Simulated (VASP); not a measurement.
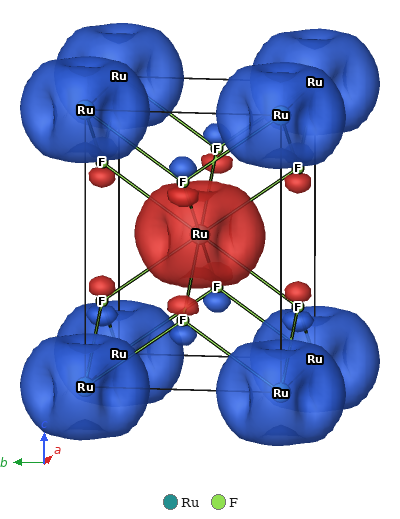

The picture shows: RuF2. Isosurfaces of the spin density (up minus down) at +0.1 (blue) and −0.1 e/Å³ (red), seen at an oblique angle. Sticks mark near contacts.

Space group Fm-3m; a generated structure, not necessarily the stable one; built by placing these elements on a known structure type; computed pressure about 50 GPa in this cell; spin-polarised.

The calculation used VASP Kohn-Sham DFT of a periodic cell, LDA, DFT+U, VASP PAW LDA potentials, recommended (VASP 6.6.1).

In a PAW calculation such maps are meaningful between the atoms, not at the nuclei.

Which atoms carry the moments, and with what signs?

Answer. The spin density sits on Ru: +1.7 μB and −1.7 μB in one cell of 6 atoms: antiferromagnetic in this solution, which needn't be the ground state, with some nearest magnetic neighbours parallel and some opposed. The cell of the calculation (6 atoms) carries 0.0 μB of net spin moment.

Run time: the LDA+U single point behind this (6 atoms in its input) took 3.4 min (wall time) on one MPI rank of Intel Xeon Platinum 8259CL (Skylake/Cascade Lake). Launch command: `mpirun -np 1 vasp_std > vasp.out`. The host was shared, so the time is rough.
